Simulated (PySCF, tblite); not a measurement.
# C₆H₁₃GaN₂: geometry, infrared bands and NMR shifts

What infrared bands and NMR shifts should C₆H₁₃GaN₂ (`CC#[N+][Ga@H-]([NH]C)[CH]1CC1`) show?

Computed with tblite 0.8.0 and PySCF 2.14.0, with density-fitted response routines of our own, on a single molecule in the gas phase. Atoms count from 0, in the outputs and in this text.

## 1. The starting structure

22 atoms, charge 0, multiplicity 1; geometry from: force field or distance geometry start.

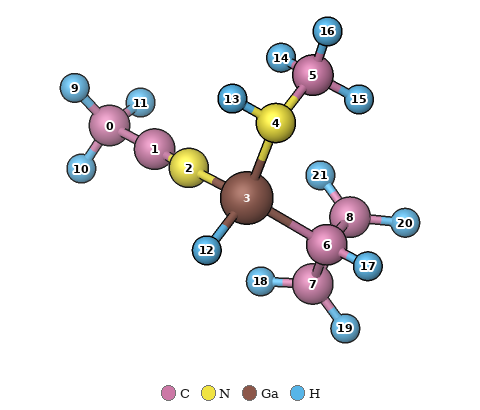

The starting geometry (carbon pink, nitrogen yellow, gallium brown, hydrogen blue), atoms numbered; sticks join atoms by distance.

## 2. Optimising the geometry with GFN2-xTB

What the job is given:

```
{"job": {"kind": "relax", "xc": "GFN2-xTB", "basis": "xTB"}, "charge": 0, "multiplicity": 1}
C      3.436200     0.131600    -1.461400
C      2.252900    -0.062800    -0.616300
N      1.340800    -0.230000     0.071300
Ga    -0.172700    -0.470800     1.140300
N     -0.973600    -2.181400     0.755400
C     -1.400300    -2.221300    -0.650500
C     -1.508100     0.997700     0.825000
C     -0.906600     2.361100     0.516500
C     -1.548300     1.532300    -0.589900
H      4.011300    -0.806100    -1.506000
H      4.055200     0.942000    -1.040000
H      3.092100     0.414800    -2.478800
H      0.271500    -0.452100     2.704300
H     -0.221000    -2.900700     0.872000
H     -0.537500    -2.031200    -1.326300
H     -2.187300    -1.460000    -0.818500
H     -1.819700    -3.217600    -0.870900
H     -2.487400     1.043600     1.353200
H      0.194800     2.404100     0.461800
H     -1.522000     3.220600     0.853200
H     -2.552700     1.913900    -0.907300
H     -0.828300     1.091600    -1.301700
```

Run with:

```bash
OMP_NUM_THREADS=1 python probes_run.py task.json out
```

This one command runs all jobs of the session in turn.

Standard output:

```text
step      E/eV     max force
  0    -718.67196    2.876
  1    -718.95014    2.116
  2    -719.11301    5.658
  3    -719.16324    5.102
  4    -719.29229    1.147
  5    -719.32473    0.443
  6    -719.37425    1.192
  7    -719.40029    0.801
  8    -719.41642    0.309
  9    -719.42984    0.392
 10    -719.44243    0.606
 11    -719.45229    0.436
 12    -719.46091    0.221
 13    -719.47038    0.307
 14    -719.47949    0.425
 15    -719.48607    0.259
 16    -719.49115    0.218
 17    -719.49750    0.349
 18    -719.50602    0.570
 19    -719.51417    0.493
 20    -719.51936    0.187
 21    -719.52295    0.180
 22    -719.52735    0.357
 23    -719.53257    0.442
 24    -719.53706    0.352
 25    -719.54070    0.176
 26    -719.54376    0.219
 27    -719.54796    0.295
 28    -719.55168    0.259
 29    -719.55629    0.196
 30    -719.55978    0.171
 31    -719.56314    0.191
 32    -719.56639    0.156
 33    -719.57006    0.191
 34    -719.57412    0.175
 35    -719.57766    0.174
 36    -719.57991    0.109
 37    -719.58160    0.124
 38    -719.58356    0.148
 39    -719.58577    0.199
 40    -719.58773    0.162
 41    -719.58911    0.100
 42    -719.59028    0.113
 43    -719.59147    0.103
 44    -719.59291    0.088
 45    -719.59350    0.052
 46    -719.59411    0.072
 47    -719.59477    0.078
 48    -719.59565    0.097
 49    -719.59645    0.070
 50    -719.59707    0.071
 51    -719.59757    0.062
 52    -719.59809    0.057
 53    -719.59866    0.056
 54    -719.59918    0.045
 55    -719.59957    0.042
 56    -719.59993    0.047
 57    -719.60038    0.055
 58    -719.60089    0.044
 59    -719.60137    0.043
 60    -719.60168    0.048
 61    -719.60190    0.040
 62    -719.60211    0.028
 63    -719.60232    0.027
 64    -719.60246    0.026
 65    -719.60256    0.034
 66    -719.60267    0.038
 67    -719.60284    0.040
 68    -719.60306    0.046
 69    -719.60326    0.032
 70    -719.60340    0.028
 71    -719.60352    0.030
 72    -719.60369    0.044
 73    -719.60395    0.054
 74    -719.60431    0.048
 75    -719.60464    0.038
 76    -719.60485    0.029
 77    -719.60500    0.027
 78    -719.60515    0.035
 79    -719.60531    0.038
 80    -719.60545    0.026
 81    -719.60556    0.022
 82    -719.60566    0.026
 83    -719.60577    0.036
 84    -719.60590    0.035
 85    -719.60602    0.023
 86    -719.60613    0.022
 87    -719.60623    0.041
 88    -719.60634    0.030
 89    -719.60656    0.035
 90    -719.60675    0.031
 91    -719.60698    0.035
 92    -719.60721    0.031
 93    -719.60747    0.030
 94    -719.60770    0.035
 95    -719.60788    0.031
 96    -719.60804    0.034
 97    -719.60824    0.031
 98    -719.60854    0.044
 99    -719.60891    0.049
100    -719.60929    0.045
101    -719.60963    0.040
102    -719.60995    0.031
103    -719.61024    0.036
104    -719.61045    0.028
105    -719.61056    0.028
106    -719.61062    0.038
107    -719.61071    0.023
108    -719.61085    0.018
109    -719.61098    0.025
110    -719.61109    0.021
111    -719.61114    0.026
112    -719.61116    0.044
113    -719.61120    0.018
114    -719.61128    0.037
115    -719.61136    0.056
116    -719.61148    0.054
117    -719.61158    0.030
118    -719.61166    0.026
119    -719.61173    0.037
120    -719.61179    0.032
121    -719.61185    0.020
122    -719.61191    0.020
123    -719.61195    0.030
124    -719.61201    0.033
125    -719.61209    0.027
126    -719.61217    0.016
127    -719.61225    0.021
128    -719.61233    0.024
129    -719.61242    0.025
130    -719.61252    0.024
131    -719.61262    0.025
132    -719.61271    0.027
133    -719.61281    0.034
134    -719.61296    0.034
135    -719.61315    0.034
136    -719.61334    0.034
137    -719.61350    0.025
138    -719.61363    0.023
139    -719.61373    0.024
140    -719.61382    0.021
141    -719.61389    0.020
142    -719.61398    0.019
143    -719.61407    0.019
144    -719.61413    0.021
145    -719.61417    0.021
146    -719.61420    0.015
147    -719.61423    0.013
148    -719.61426    0.013
149    -719.61430    0.015
150    -719.61434    0.022
151    -719.61438    0.021
152    -719.61443    0.019
153    -719.61448    0.017
154    -719.61452    0.014
155    -719.61458    0.012
156    -719.61463    0.013
157    -719.61467    0.012
158    -719.61470    0.013
159    -719.61473    0.012
160    -719.61478    0.012
161    -719.61482    0.018
162    -719.61486    0.017
163    -719.61488    0.013
164    -719.61491    0.009
```

The steps of the relaxation: (not every step is listed)

```tsv
step	energy from step 0 (eV)	largest force (eV/Å)
0	0.0000	2.8757
1	-0.2782	2.1163
2	-0.4411	5.6582
3	-0.4913	5.1015
4	-0.6203	1.1466
5	-0.6528	0.4433
6	-0.7023	1.1920
7	-0.7283	0.8014
8	-0.7445	0.3088
23	-0.8606	0.4423
38	-0.9116	0.1479
53	-0.9267	0.0565
68	-0.9311	0.0464
83	-0.9338	0.0356
98	-0.9366	0.0436
113	-0.9392	0.0181
128	-0.9404	0.0240
143	-0.9421	0.0185
158	-0.9427	0.0130
159	-0.9428	0.0118
160	-0.9428	0.0116
161	-0.9429	0.0175
162	-0.9429	0.0175
163	-0.9429	0.0129
164	-0.9429	0.0088
```

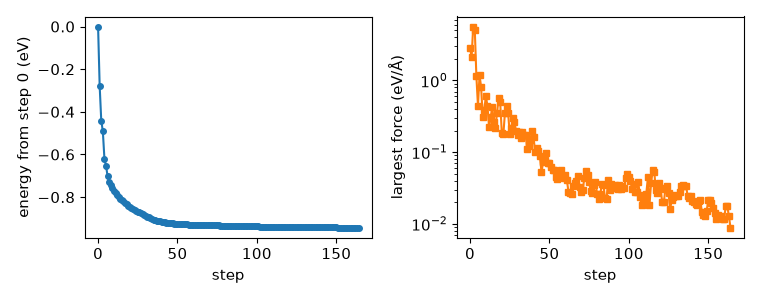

Energy and force, step by step.

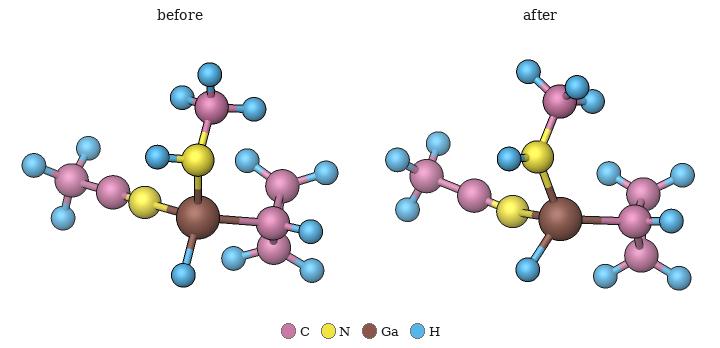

The geometry before (left) and after (right).

Distances of close pairs at the start and the end, largest changes first:

```tsv
bond	before (Å)	after (Å)	change (Å)
N2–Ga3	1.869	2.119	+0.251
Ga3–N4	1.928	1.840	-0.088
Ga3–H12	1.626	1.552	-0.074
C0–C1	1.467	1.427	-0.040
C8–H20	1.120	1.082	-0.038
C7–C8	1.524	1.490	-0.034
N4–H13	1.048	1.015	-0.033
C7–H19	1.109	1.082	-0.028
```

The final coordinates are the input of the step that follows.

## 3. Infrared spectrum with GFN2-xTB

What the job is given:

```
{"job": {"kind": "ir", "xc": "GFN2-xTB", "basis": "xTB"}, "charge": 0, "multiplicity": 1}
C      3.393117    -0.063900    -1.456763
C      2.236306     0.156334    -0.650786
N      1.305896     0.344855    -0.004972
Ga    -0.289287    -0.397398     1.176728
N     -0.471122    -2.068714     0.428637
C     -1.277965    -2.452198    -0.720450
C     -1.623847     1.048496     0.777555
C     -1.135794     2.476637     0.745897
C     -1.532085     1.808055    -0.525876
H      3.689775    -1.110316    -1.382128
H      4.209580     0.569212    -1.109390
H      3.166550     0.174703    -2.495815
H      0.583092    -0.479201     2.457166
H     -0.080757    -2.891809     0.876052
H     -0.668319    -2.907158    -1.513026
H     -1.750768    -1.556752    -1.128091
H     -2.066434    -3.164926    -0.451634
H     -2.645510     0.945970     1.146204
H     -0.079728     2.659518     0.912465
H     -1.776588     3.255608     1.136838
H     -2.448444     2.127110    -1.004942
H     -0.748081     1.545259    -1.228249
```

Standard output:

```text
mode    cm-1     km/mol
  1      13.0      0.15
  2      24.3      3.14
  3      29.2      1.17
  4      41.7      3.36
  5      59.7      0.69
  6      89.0      1.05
  7     110.1      3.86
  8     135.4      0.53
  9     147.2      9.00
 10     165.6      1.25
 11     185.9      9.06
 12     215.2     17.05
 13     272.3     38.29
 14     367.2      3.23
 15     370.3      2.16
 16     448.0     28.22
 17     465.4     35.93
 18     510.3    147.77
 19     521.6     54.80
 20     583.5    280.49
 21     814.3      1.19
 22     824.4      8.50
 23     931.7      1.30
 24     978.1      9.24
 25     987.1     16.99
 26     990.2      4.73
 27     990.8     16.22
 28    1004.2     35.40
 29    1022.9     27.45
 30    1055.7      1.66
 31    1062.9      0.60
 32    1093.5     59.47
 33    1106.8      0.39
 34    1116.3      0.22
 35    1162.2      0.04
 36    1227.4     12.63
 37    1305.7      1.94
 38    1319.8     11.77
 39    1358.6     37.93
 40    1398.9     16.99
 41    1400.8     17.29
 42    1416.8      7.79
 43    1442.0      0.46
 44    1480.8      0.57
 45    1487.0      2.83
 46    1505.8      3.63
 47    1688.9    428.75
 48    2355.2    160.67
 49    2865.0     90.44
 50    2907.1    115.75
 51    2938.6     59.03
 52    2973.4     27.36
 53    3009.7      0.35
 54    3011.7     22.32
 55    3013.4      0.08
 56    3015.9      0.36
 57    3020.8     38.20
 58    3052.5     35.96
 59    3063.6    105.50
 60    3345.7     14.83
```

The strongest bands and the atoms that carry them (share of the mass-weighted mode):

```tsv
cm⁻¹	km/mol	atoms
510	147.8	H12 81 %
584	280.5	H12 84 %
1094	59.5	N4 47 %, C5 42 %
1689	428.8	H12 98 %
2355	160.7	C1 61 %, N2 38 %
2865	90.4	H14 79 %, H16 13 %
2907	115.8	H16 80 %, H14 15 %
3064	105.5	H19 59 %, H20 30 %
```

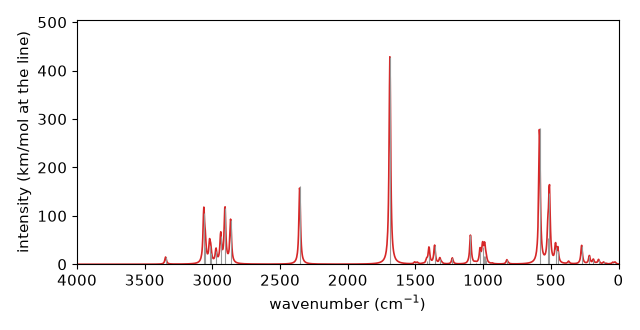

The infrared spectrum from these modes, unscaled. Lines are broadened to a width of 14 cm⁻¹ (Lorentzian).

## 4. NMR shieldings: PBE0/pcSseg-1

The job, as its differences from that of step 3:

```diff
@@ -1,2 +1,2 @@
-{"job": {"kind": "ir", "xc": "GFN2-xTB", "basis": "xTB"}, "charge": 0, "multiplicity": 1}
+{"job": {"kind": "nmr", "xc": "PBE0", "basis": "pcSseg-1"}, "charge": 0, "multiplicity": 1}
 C      3.393117    -0.063900    -1.456763
```

Level: GIAO PBE0/pcSseg-1 NMR shielding, non-relativistic, gas phase.

Standard output:

```text
coarse grid: 80872 points
cycle   1  E = -2269.7064192611  dE =  4.233e-01  |g| = 1.103e+00  |ddm| = 4.257e+00
cycle   2  E = -2269.4590314402  dE =  2.474e-01  |g| = 1.564e+00  |ddm| = 1.716e+00
cycle   3  E = -2269.8379836995  dE = -3.790e-01  |g| = 3.567e-01  |ddm| = 1.240e+00
cycle   4  E = -2269.8617862971  dE = -2.380e-02  |g| = 1.179e-01  |ddm| = 2.494e-01
cycle   5  E = -2269.8640841522  dE = -2.298e-03  |g| = 4.117e-02  |ddm| = 9.529e-02
cycle   6  E = -2269.8644394121  dE = -3.553e-04  |g| = 8.801e-03  |ddm| = 3.459e-02
cycle   7  E = -2269.8644546899  dE = -1.528e-05  |g| = 1.647e-03  |ddm| = 8.801e-03
cycle   8  E = -2269.8644553262  dE = -6.363e-07  |g| = 5.459e-04  |ddm| = 1.876e-03
final grid: 172360 points
cycle   9  E = -2269.8644476336  dE = -5.165e-08  |g| = 7.875e-04  |ddm| = 2.731e-03
cycle  10  E = -2269.8644473799  dE =  2.537e-07  |g| = 1.328e-03  |ddm| = 1.638e-03
cycle  11  E = -2269.8644477667  dE = -3.868e-07  |g| = 2.753e-04  |ddm| = 9.986e-04
cycle  12  E = -2269.8644477825  dE = -1.586e-08  |g| = 2.636e-05  |ddm| = 1.731e-04
cycle  13  E = -2269.8644477827  dE = -1.601e-10  |g| = 7.799e-06  |ddm| = 2.560e-05
converged SCF energy = -2269.8644477827

GIAO shielding tensors (ppm)
atom      isotropic    diamagn.    paramagn.     s11        s22        s33       span
  0 C      185.785     250.143     -64.358    176.835    178.210    202.309     25.474
  1 C       56.807     272.873    -216.065    -50.265    -47.785    268.472    318.737
  2 N        8.107     342.651    -334.544   -155.170   -147.357    326.849    482.019
  3 Ga    1437.051    2639.011   -1201.960   1292.286   1438.095   1580.770    288.484
  4 N      224.291     324.462    -100.172    206.668    216.214    249.990     43.323
  5 C      148.780     243.834     -95.054    123.996    138.141    184.204     60.208
  6 C      194.957     253.375     -58.417    165.537    183.403    235.932     70.395
  7 C      186.202     255.053     -68.851    158.357    176.163    224.085     65.728
  8 C      183.359     250.461     -67.102    154.460    175.197    220.421     65.961
  9 H       29.488      27.946       1.542     24.342     27.794     36.328     11.987
 10 H       29.533      25.574       3.959     24.362     27.228     37.009     12.647
 11 H       29.484      28.279       1.204     24.307     27.816     36.328     12.022
 12 H       27.433      29.876      -2.443     21.411     22.106     38.782     17.372
 13 H       31.212      33.658      -2.446     22.095     30.127     41.412     19.317
 14 H       28.577      30.331      -1.754     23.365     26.374     35.991     12.626
 15 H       28.515      31.836      -3.320     23.384     29.067     33.095      9.711
 16 H       28.425      27.968       0.458     23.188     25.819     36.269     13.082
 17 H       32.321      32.005       0.317     24.653     27.945     44.365     19.712
 18 H       31.837      32.960      -1.123     24.600     30.696     40.214     15.614
 19 H       31.303      30.559       0.744     24.751     26.639     42.520     17.769
 20 H       31.165      30.588       0.576     24.996     26.500     41.998     17.003
 21 H       31.576      33.990      -2.415     24.576     30.114     40.038     15.462
```

Run time: 2.1 min. Hardware: 1 thread of Arm Neoverse N1, shared host; peak memory 1.1 GiB.

Shifts follow as δ = σ(reference) − σ, with reference shieldings (ppm) from runs at the same level and on the same kind of geometry: 1H TMS 31.72, 13C TMS 186.9, 15N NH3 267.7. The references are single molecules in the gas phase, so shifts against H2O, NH3, PH3, H3PO4 or CFCl3 are not on the usual liquid scales and can be off by tens of ppm. Atoms listed in one row are averaged.

```tsv
atoms	environment	σ (ppm)	δ (ppm)
C1	nitrilium-type carbon	56.8	130.1
C5	methyl carbon bonded to N	148.8	38.1
C8	three-membered-ring carbon	183.4	3.6
C0	methyl carbon α to a nitrile	185.8	1.1
C7	three-membered-ring carbon	186.2	0.7
C6	three-membered-ring carbon	195.0	-8.0
H12	hydrogen on a Ga bonded to C, 2 N	27.43	4.28
H14, H15, H16	hydrogen on a methyl carbon bonded to N	28.51	3.21
H9, H10, H11	hydrogen on a methyl carbon α to a nitrile	29.50	2.22
H20	hydrogen on a three-membered-ring carbon	31.16	0.55
H13	hydrogen on a nitrogen bonded to C, Ga	31.21	0.51
H19	hydrogen on a three-membered-ring carbon	31.30	0.41
H21	hydrogen on a three-membered-ring carbon	31.58	0.14
H18	hydrogen on a three-membered-ring carbon	31.84	-0.12
H17	hydrogen on a three-membered-ring carbon	32.32	-0.60
N2	donor nitrogen of a Lewis adduct	8.1	259.6
N4	nitrogen bonded to C, Ga, H	224.3	43.4
Ga3	Ga bonded to C, 2 N, H	1437	–
```

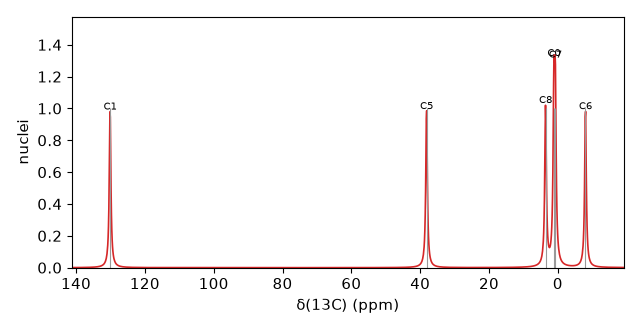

13C lines at the computed shifts, without couplings. Lines are broadened to a width of 0.55 ppm (Lorentzian).

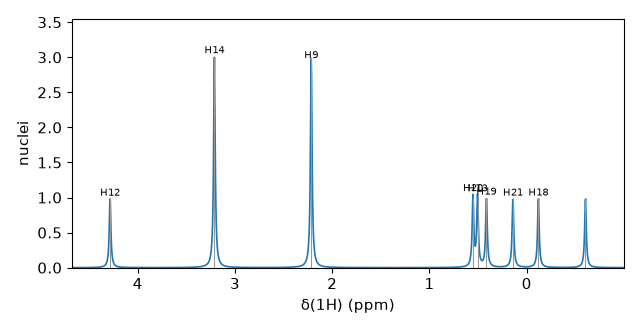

1H lines at the computed shifts, without couplings. Lines are broadened to a width of 0.02 ppm (Lorentzian).

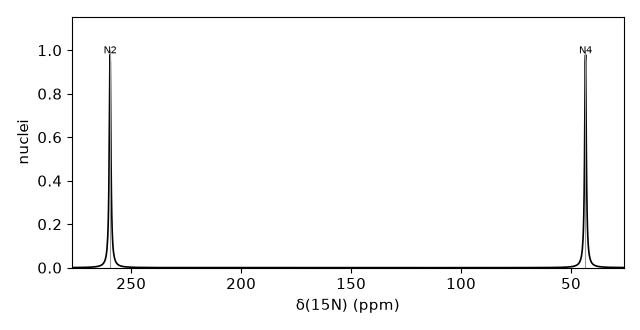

15N lines at the computed shifts, without couplings. Lines are broadened to a width of 0.86 ppm (Lorentzian).

Charges from the same density, by scheme (e):

```tsv
atoms	Mulliken	IAO	Hirshfeld	ESP fit
C0	-0.19	-0.46	-0.06	-0.55
C1	0.18	0.24	0.17	0.42
N2	-0.46	-0.16	-0.09	-0.23
Ga3	0.98	0.60	0.35	0.39
N4	-0.81	-0.65	-0.31	-0.63
C5	-0.08	-0.29	-0.09	0.04
C6	-0.62	-0.42	-0.17	-0.12
C7	-0.20	-0.28	-0.11	-0.46
C8	-0.21	-0.29	-0.11	-0.22
```

IAO charges:

C0 -0.46; C1 0.24; N2 -0.16; Ga3 0.60; N4 -0.65; C5 -0.29; C6 -0.42; C7 -0.28; C8 -0.29; H9 0.20; H10 0.20; H11 0.20; H12 -0.18; H13 0.23; H14 0.11; H15 0.13; H16 0.12; H17 0.14; H18 0.13; H19 0.14; H20 0.14; H21 0.12

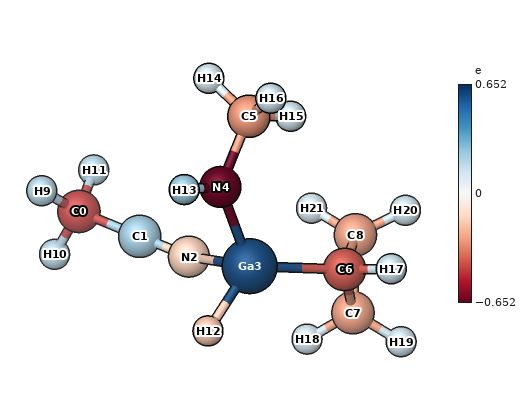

IAO charges, as colours on the atoms.

Mayer bond orders: C0–C1 1.06, C1–N2 2.83, N2–Ga3 0.14, Ga3–N4 0.86, N4–C5 0.99, Ga3–C6 0.73, C6–C7 0.95, C7–C8 0.98, C8–C6 0.95.

Ring of atoms C6, C7, C8: NICS(0) -45.2, NICS(1) -9.0, NICS(1)zz -25.6 ppm (means of both faces).

In rings of three or four atoms NICS is ruled by the nearby σ bonds, so it says little on aromaticity.

## 5. Results

```
                                                              quantity                                                       value
                             strongest single infrared mode (GFN2-xTB)                                       1689 cm⁻¹, 429 km/mol
                                          zero-point energy (GFN2-xTB)                                              107.9 kcal/mol
                                13C shifts against TMS (PBE0/pcSseg-1)                        130.1, 38.1, 3.6, 1.1, 0.7, -8.0 ppm
1H shifts against TMS (PBE0/pcSseg-1, means over atoms taken as alike)  4.28, 3.21, 2.22, 0.55, 0.51, 0.41, 0.14, -0.12, -0.60 ppm
                                15N shifts against NH3 (PBE0/pcSseg-1)                                             259.6, 43.4 ppm
                                      shieldings of Ga (PBE0/pcSseg-1)                                              Ga3 1437.1 ppm
```

**Reading.** The optimisation took 164 steps and gained 0.943 eV; among the close pairs (by a distance rule), N2–Ga3 changed most, from 1.869 to 2.119 Å. No mode is imaginary among the 60: a minimum at this level. The strongest single mode, at 1689 cm⁻¹, moves mainly H12. GFN2-xTB is a fitted tight-binding method: band positions and strengths are rough. Its intensities can rank the bands wrongly. At PBE0/pcSseg-1: The largest span, 482 ppm, is at N2, where the paramagnetic term is -335 ppm. Spin-orbit coupling is left out, which matters for shieldings and couplings at and beside the heavy atoms.
